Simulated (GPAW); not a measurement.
# CaI2 (1T monolayer): G0W0 on several meshes in GPAW

Aim: the GW shift of CaI2 (1T monolayer) against the k mesh.

Calculated with GPAW 26.7.0; LDA and many-body steps on it, plane waves.

## (1) Starting point

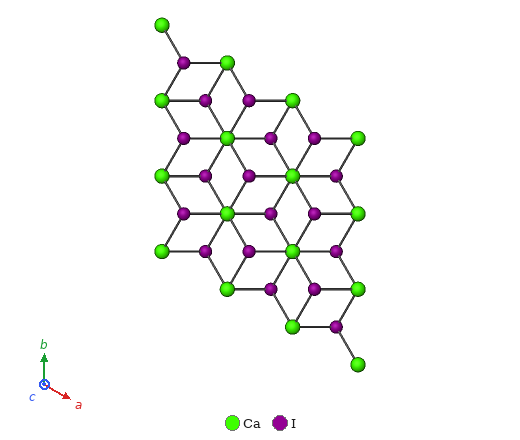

Start, viewed from above; calcium green, iodine purple. 3×3×1 cells are drawn. Some periodic images of atoms are drawn too.

The cell holds 3 atoms: 1 Ca and 2 I. Its edges and angles: a = 4.362 Å, b = 4.362 Å, c = 14.700 Å, α = 90.0°, β = 90.0°, γ = 120.0°. Vacuum lies along c.

Structure file:

```
Ca I
1.0
     4.36248    0.00000    0.00000
    -2.18124    3.77802    0.00000
     0.00000    0.00000   14.70000
Ca I
1 2
Direct
  0.00000 0.00000 0.50000
  0.33333 0.66667 0.61900
  0.66667 0.33333 0.38100
```

The structure was relaxed with LDA. The runs that relaxed it are not among those shown. Spin-orbit coupling is left out unless a step names it.

## (2) Empty states on the mesh, 6×6×1 mesh, 403 bands

This step: GPAW 26.7.0; DFT, LDA, plane waves, PAW.

The sums over transitions need many empty states on a uniform mesh; this step solves for them.

run.py reads:

```python
import json
import numpy as np
from gpaw.mpi import world
from gpaw import GPAW

calc = GPAW('gs.gpw').fixed_density(kpts={'size': (6, 6, 1), 'gamma': True},
    parallel={'domain': 1, 'band': 1},
    txt='nscf.txt')
calc.diagonalize_full_hamiltonian(nbands=403)
calc.write('full.gpw', mode='all')
res = {}
kpts = calc.get_ibz_k_points()
res['kpts'] = kpts
res['eigenvalues'] = [calc.get_eigenvalues(kpt=k) for k in range(len(kpts))]
res['n_electrons'] = calc.get_number_of_electrons()

if world.rank == 0:
    with open('result.json', 'w') as f:
        json.dump(res, f, default=lambda x: x.tolist())
```

On the command line:

```sh
> mpirun -n 7 gpaw python run.py
```

Numbers of over 12 decimals in the logs are rounded to 6 here.

The program printed:

```text
Diagonalizing LCAO Hamiltonian
Converting LCAO to pw mode
convergence criteria:
- Maximum integral of absolute [eigenst]ate change: 4e-08 eV^2 / valence electron
maximum number of iterations: 100

SCF iterations
|iter     |     time |      energy | eigst |  dens |
|iter:   1|  |             | +1.41 |       |
|iter:   2|  |             | +0.33 |       |
|iter:   3|  |             | -0.52 |       |
[...]
|iter:  19|  |             | -6.98 |       |
|iter:  20|  |             | -7.34 |       |
|iter:  21|  |             | -7.64c|       |
SCF steps: 21
  __  _  _
 | _ |_)|_||  |
 |__||  | ||/\| - 26.7.0

Input parameters:
  mode=PW(ecut=450.000000),
  convergence={'density': 1e-06, 'bands': -3},
  gpts=array([24, 24, 72]),
  kpts=MonkhorstPack(size=(6, 6, 1), gamma=True),
  maxiter=100,
  nbands=19,
  occupations=Occupations(name='fermi-dirac', width=0.001, fixmagmom=False),
  parallel={'domain': 1, 'band': 1},
  xc=XC(name='LDA')
Matrix size: 5277x5277
# Writing to full.gpw (mode='all')
  [... matrices ...]

timing:  # [seconds]
  Total: 143.796  # ━━━━━━━━━━━━━━━━━━━━━━━━━━━━━━━━━━━━━━━━━━━━━━━━━━━━━━━━━
```

The job ended after 2.5 min (7 MPI ranks of Arm Neoverse V1, shared host; peak memory 13 GiB; 17 min of CPU time).

This step gave:

* gap: 3.588 eV
* k of the valence top: 0, 0, 0
* k of the conduction bottom: 0.5, 0.5, 0
* least direct gap: 4.301 eV
* k points computed: 7
* lowest point of the top converged band, above the valence top: 79.5793 eV

On this mesh the gap is 3.588 eV.

## (3) 6×6×1

G0W0 replaces the xc potential by the self-energy, built once from these orbitals. Only a window of levels is corrected, while the sums run over the empty bands that the input names.

This step: G0W0 on LDA, plane waves, PAW.

run.py reads:

```python
import json
import numpy as np
from gpaw.mpi import world
from gpaw.response.g0w0 import G0W0

gw = G0W0('full.gpw',
    filename='gw',
    kpts=[0, 3, 6],
    bands=(10, 14),
    ecut=24,
    nbands=64,
    truncation='2D',
    integrate_gamma='sphere',
    q0_correction=True,
    frequencies={'type': 'nonlinear', 'domega0': 0.15, 'omega2': 15.0},
    eta=0.1,
    nblocksmax=True)
gw.calculate()
res = {mode: {k: v for k, v in r.items() if k != 'sigma_eskwn'}
       for mode, r in gw.all_results.items()}

if world.rank == 0:
    with open('result.json', 'w') as f:
        json.dump(res, f, default=lambda x: x.tolist())
```

On the command line:

```sh
> mpirun -n 8 gpaw python run.py
```

The program printed:

```text
Using integrator: PointIntegrator
NonLinearFrequencyDescriptor(from 0.000 to 61.556 eV, 153 points)
Nonperiodic BCs:  [False False  True]
Using integrator: PointIntegrator
NonLinearFrequencyDescriptor(from 0.000 to 61.556 eV, 153 points)
Nonperiodic BCs:  [False False  True]
Applying analytical 2D correction to W:
    Evaluating Gamma point contribution to W on a 21x21x1 grid
  ___  _ _ _
 |   || | | |
 | | || | | |
 |__ ||_____|
 |___|

BZ k-points: Symmetries present (total): 12

  [... matrices ...]
36 k-points: 6 x 6 x 1 Monkhorst-Pack grid + [1/12,1/12,0.000000]
7 k-points in the irreducible part of the Brillouin zone
       k-points in crystal coordinates                weights
   0:     0.00000000    0.00000000    0.00000000          1/36
   1:     0.16666667    0.00000000    0.00000000          6/36
   2:     0.33333333   -0.16666667    0.00000000          6/36
   3:     0.33333333    0.00000000    0.00000000          6/36
   4:     0.33333333    0.33333333    0.00000000          2/36
   5:     0.50000000    0.33333333    0.00000000         12/36
   6:     0.50000000    0.50000000    0.00000000          3/36

Distributing spins, k-points and bands (1 x 3 x 4) over 1 process
Number of blocks: 8

Quasi particle states:
k-points (IBZ indices): [0, 3, 6]
Band range: (10, 14)
  [... matrices ...]
Computational parameters:
Plane wave cut-off: 24 eV
Number of bands: 64
Coulomb cutoff: 2D
Broadening: 0.1 eV

fxc modes: GW
Kernel: RPA
Using full-frequency real axis integration
Summing all q:

Calculating screened Coulomb potential
2D Coulomb truncation
NonLinearFrequencyDescriptor(from 0.000 to 61.556 eV, 153 points)
Removing empty qpoint cache files...

Calculating chi0 body with:
    Ground state adapter containing:
    Number of spins: 1
    Number of kpoints: 36
    Number of irreducible kpoints: 7
    Number of completely occupied states: 12
    Number of partially occupied states: 12
    Occupied states memory: 7.59375 M / cpu

    Linear response parametrization:
    q_c: [1.3877787807814457e-17, 1.3877787807814457e-17, 0.0]
    Number of frequency points: 153
    Planewave cutoff: 24.0
    Number of bands: 64
    Number of planewaves: 65
    Broadening (eta): 0.1
    comm.size: 8
    kncomm.size: 1
    blockcomm.size: 8

    Memory estimate of potentially large arrays:
        chi0_wGG: 1.232958 M / cpu
Integrating chi0 body.

Symmetries of q_c:
    Direct symmetries (Uq -> q): 12
    Indirect symmetries (TUq -> q): 0
In total 12 allowed symmetries.

  [... matrices ...]
7 groups of equivalent kpoints. 80.555556% reduction.

Integral kind: spectral function
Integrating chi0 head and wings.

Symmetries of q_c:
    Direct symmetries (Uq -> q): 12
    Indirect symmetries (TUq -> q): 0
In total 12 allowed symmetries.

  [... matrices ...]
7 groups of equivalent kpoints. 80.555556% reduction.

Integral kind: spectral function wings

Calculating chi0 body with:
    Ground state adapter containing:
    Number of spins: 1
    Number of kpoints: 36
    Number of irreducible kpoints: 7
    Number of completely occupied states: 12
    Number of partially occupied states: 12
[... the further q-points ...]

Results:
f:      Occupation numbers
eps:     KS-eigenvalues [eV]
vxc:     KS vxc [eV]
exx:     Exact exchange [eV]
sigma:   Self-energies [eV]
dsigma:  Self-energy derivatives
Z:       Renormalization factors
qp:      QP-energies [eV]

k-point 0 (0): (0.000, 0.000, 0.000)                GW
band       f     eps     vxc     exx   sigma  dsigma       Z      qp
                                                                   GW
  10   1.000  -2.663 -15.251 -17.777   1.853  -0.229   0.814  -3.211
  11   1.000  -2.663 -15.251 -17.777   1.853  -0.229   0.814  -3.211
  12   0.000   1.756 -12.129  -6.352  -2.870  -0.228   0.814   4.124
  13   0.000   1.841 -13.982  -7.090  -3.209  -0.260   0.794   4.765

k-point 1 (3): (0.333, 0.000, 0.000)                GW
band       f     eps     vxc     exx   sigma  dsigma       Z      qp
                                                                   GW
  10   1.000  -3.212 -14.614 -17.303   1.891  -0.237   0.808  -3.857
  11   1.000  -3.205 -14.412 -17.193   1.892  -0.237   0.808  -3.924
[...]
k-point 2 (6): (0.500, 0.500, 0.000)                GW
band       f     eps     vxc     exx   sigma  dsigma       Z      qp
                                                                   GW
[...]
11   1.000  -3.404 -14.455 -17.311   1.955  -0.241   0.806  -4.130
  12   0.000   0.925 -11.938  -6.291  -2.732  -0.227   0.815   3.301
  13   0.000   2.804 -13.553  -6.804  -3.225  -0.263   0.792   5.594
```

Wall time 32 s (8 MPI ranks); peak memory 2.9 GiB.

This step gave:

| Item | Value |
| --- | --- |
| G0W0 gap on the points computed | 6.512 eV |
| least direct G0W0 gap on the computed points | 7.334 eV |
| Z at the valence top | 0.8136 |
| Z at the conduction bottom | 0.8152 |
| starting gap on the mesh | 3.588 eV |
| k of the valence top | 0, 0, 0 |
| k of the conduction bottom | 0.5, 0.5, 0 |

The gap on the mesh goes from 3.59 eV to 6.51 eV, a correction of +2.92 eV.

## (4) Empty states on the mesh, 9×9×1 mesh, 74 bands

This step: DFT, LDA, plane waves, PAW.

run.py reads:

```python
import json
import numpy as np
from gpaw.mpi import world
from gpaw import GPAW

calc = GPAW('gs.gpw').fixed_density(kpts={'size': (9, 9, 1), 'gamma': True},
    nbands=86,
    convergence={'bands': 74},
    txt='nscf.txt')
calc.write('full.gpw', mode='all')
res = {}
kpts = calc.get_ibz_k_points()
res['kpts'] = kpts
res['eigenvalues'] = [calc.get_eigenvalues(kpt=k) for k in range(len(kpts))]
res['n_electrons'] = calc.get_number_of_electrons()

if world.rank == 0:
    with open('result.json', 'w') as f:
        json.dump(res, f, default=lambda x: x.tolist())
```

On the command line:

```sh
> mpirun -n 8 gpaw python run.py
```

The program printed:

```text
Diagonalizing LCAO Hamiltonian
Converting LCAO to pw mode
convergence criteria:
- Maximum integral of absolute [eigenst]ate change: 4e-08 eV^2 / valence electron
maximum number of iterations: 100

SCF iterations
|iter     |     time |      energy | eigst |  dens |
|iter:   1|  |             | +3.83 |       |
|iter:   2|  |             | +2.48 |       |
|iter:   3|  |             | +1.36 |       |
[...]
|iter:  12|  |             | -6.67 |       |
|iter:  13|  |             | -7.24 |       |
|iter:  14|  |             | -7.67c|       |
SCF steps: 14
  __  _  _
 | _ |_)|_||  |
 |__||  | ||/\| - 26.7.0

Input parameters:
  mode=PW(ecut=450.000000),
  convergence={'bands': 74},
  gpts=array([24, 24, 72]),
  kpts=MonkhorstPack(size=(9, 9, 1), gamma=True),
  maxiter=100,
  nbands=86,
  occupations=Occupations(name='fermi-dirac', width=0.001, fixmagmom=False),
  parallel={},
  xc=XC(name='LDA')
# Writing to full.gpw (mode='all')
  [... matrices ...]

timing:  # [seconds]
  Total: 0.087  # ━━━━━━━━━━━━━━━━━━━━━━━━━━━━━━━━━━━━━━━━━━━━━━━━━━━━━━━━━━━
```

The job ended after 21 s (8 MPI ranks; peak memory 1.5 GiB; 2.8 min of CPU time).

This step gave:

```yaml
gap: 3.607 eV
k_of_the_valence_top: 0, 0, 0
k_of_the_conduction_bottom: 0.4444, 0, 0
least_direct_gap: 4.301 eV
k_points_computed: 12
lowest_point_of_the_top_converged_band_above_the_valence_top: 24.20 eV
```

On this mesh the gap is 3.607 eV.

## (5) 9×9×1

This step: G0W0 on LDA, plane waves, PAW.

run.py reads:

```python
import json
import numpy as np
from gpaw.mpi import world
from gpaw.response.g0w0 import G0W0

gw = G0W0('full.gpw',
    filename='gw',
    kpts=[0, 5, 9],
    bands=(10, 14),
    ecut=24,
    nbands=64,
    truncation='2D',
    integrate_gamma='sphere',
    q0_correction=True,
    frequencies={'type': 'nonlinear', 'domega0': 0.15, 'omega2': 15.0},
    eta=0.1,
    nblocksmax=True)
gw.calculate()
res = {mode: {k: v for k, v in r.items() if k != 'sigma_eskwn'}
       for mode, r in gw.all_results.items()}

if world.rank == 0:
    with open('result.json', 'w') as f:
        json.dump(res, f, default=lambda x: x.tolist())
```

On the command line:

```sh
> mpirun -n 8 gpaw python run.py
```

The program printed:

```text
Using integrator: PointIntegrator
NonLinearFrequencyDescriptor(from 0.000 to 61.556 eV, 153 points)
Nonperiodic BCs:  [False False  True]
Using integrator: PointIntegrator
NonLinearFrequencyDescriptor(from 0.000 to 61.556 eV, 153 points)
Nonperiodic BCs:  [False False  True]
Applying analytical 2D correction to W:
    Evaluating Gamma point contribution to W on a 15x15x1 grid
  ___  _ _ _
 |   || | | |
 | | || | | |
 |__ ||_____|
 |___|

BZ k-points: Symmetries present (total): 12

  [... matrices ...]
81 k-points: 9 x 9 x 1 Monkhorst-Pack grid
12 k-points in the irreducible part of the Brillouin zone
       k-points in crystal coordinates                weights
   0:     0.00000000    0.00000000    0.00000000          1/81
   1:     0.11111111    0.00000000    0.00000000          6/81
   2:     0.22222222   -0.11111111    0.00000000          6/81
[...]
9:     0.44444444    0.00000000    0.00000000          6/81
          ...
  11:     0.44444444    0.44444444    0.00000000          6/81

Distributing spins, k-points and bands (1 x 3 x 4) over 1 process
Number of blocks: 8

Quasi particle states:
k-points (IBZ indices): [0, 5, 9]
Band range: (10, 14)
  [... matrices ...]
Computational parameters:
Plane wave cut-off: 24 eV
Number of bands: 64
Coulomb cutoff: 2D
Broadening: 0.1 eV

fxc modes: GW
Kernel: RPA
Using full-frequency real axis integration
Summing all q:

Calculating screened Coulomb potential
2D Coulomb truncation
NonLinearFrequencyDescriptor(from 0.000 to 61.556 eV, 153 points)
Removing empty qpoint cache files...

Calculating chi0 body with:
    Ground state adapter containing:
    Number of spins: 1
    Number of kpoints: 81
    Number of irreducible kpoints: 12
    Number of completely occupied states: 12
[...]
Memory estimate of potentially large arrays:
        chi0_wGG: 1.232958 M / cpu
Integrating chi0 body.

Symmetries of q_c:
    Direct symmetries (Uq -> q): 12
    Indirect symmetries (TUq -> q): 0
In total 12 allowed symmetries.

  [... matrices ...]
12 groups of equivalent kpoints. 85.185185% reduction.

Integral kind: spectral function
Integrating chi0 head and wings.

Symmetries of q_c:
    Direct symmetries (Uq -> q): 12
    Indirect symmetries (TUq -> q): 0
In total 12 allowed symmetries.

  [... matrices ...]
12 groups of equivalent kpoints. 85.185185% reduction.

Integral kind: spectral function wings

Calculating chi0 body with:
    Ground state adapter containing:
    Number of spins: 1
    Number of kpoints: 81
    Number of irreducible kpoints: 12
    Number of completely occupied states: 12
    Number of partially occupied states: 12
    Occupied states memory: 7.59375 M / cpu

[... the further q-points ...]

Results:
f:      Occupation numbers
eps:     KS-eigenvalues [eV]
vxc:     KS vxc [eV]
exx:     Exact exchange [eV]
sigma:   Self-energies [eV]
dsigma:  Self-energy derivatives
Z:       Renormalization factors
qp:      QP-energies [eV]

k-point 0 (0): (0.000, 0.000, 0.000)                GW
band       f     eps     vxc     exx   sigma  dsigma       Z      qp
                                                                   GW
  10   1.000  -2.663 -15.251 -17.773   1.846  -0.225   0.816  -3.215
  11   1.000  -2.663 -15.251 -17.773   1.846  -0.225   0.816  -3.215
  12   0.000   1.756 -12.129  -6.356  -2.871  -0.230   0.813   4.116
[...]
k-point 1 (5): (0.333, 0.000, 0.000)                GW
band       f     eps     vxc     exx   sigma  dsigma       Z      qp
                                                                   GW
[...]
k-point 2 (9): (0.444, 0.000, 0.000)                GW
band       f     eps     vxc     exx   sigma  dsigma       Z      qp
                                                                   GW
[...]
12   0.000   0.944 -11.951  -6.289  -2.742  -0.226   0.816   3.326
  13   0.000   2.784 -13.930  -7.026  -3.279  -0.269   0.788   5.641
```

Elapsed: 79 s, on 8 MPI ranks; peak memory 3.5 GiB.

Numbers from this step:

```yaml
g0w0_gap_on_the_points_computed: 6.541 eV
least_direct_g0w0_gap_on_the_computed_points: 7.331 eV
z_at_the_valence_top: 0.8162
z_at_the_conduction_bottom: 0.8159
starting_gap_on_the_mesh: 3.607 eV
k_of_the_valence_top: 0, 0, 0
k_of_the_conduction_bottom: 0.4444, 0, 0
```

Against G0W0 in GPAW (6×6×1 mesh, 64 bands, screening to 24 eV, full frequency, Hilbert transform), the gap moves by +0.029 eV.

## (6) The runs together

Times are wall times on 8 MPI ranks of Arm Neoverse V1, shared host, good to a factor of about two.

```csv
run,mesh,bands,screening cutoff (eV),DFT gap (eV),gap on the mesh (eV),direct (eV),time
6×6×1,6×6×1,64,24,3.588,6.512,7.334,32 s
9×9×1,9×9×1,64,24,3.607,6.541,7.331,79 s
```

## (7) What came out

```
6×6×1        : 6.512 eV
9×9×1        : 6.541 eV
known limits : not at the basis limit; no spin-orbit coupling
```

9×9×1: +0.029 eV against 6×6×1, +0.019 eV of it in the start. Bands and cutoff are finite, so the gap is not at the basis limit. The miss can reach some tenths of an eV and take either sign; the mesh is an error of its own. These stock PAW sets were not made for GW; the filled d or f shell of I lies in the frozen core, which bears on start and correction. In the G0W0 runs levels were corrected at 3 k points alone, so a gap called «on the mesh» is the least over those, and an edge elsewhere would be missed. Mesh or cutoff lie under what a gap needs, so these runs test behaviour and cost; their gaps are not to be quoted. The many-body steps are scalar-relativistic: spin-orbit coupling is not in them.

[Paths, hosts, dates, memory and timing lines, banners, echoed tables and standing remarks are left out of the program output.]

[Logs are printed without paths, hosts, clocks, repeated set-up lines and the standing remarks that a program may print on its own settings, such as how far it seeks lower states.]

[Runs of the session that timed out or met a known fault of the program may be left out.]

[Hosts, paths, dates, database ids (printed as entryN), source tags and the programs' standing remarks are cut or masked in the printed files.]
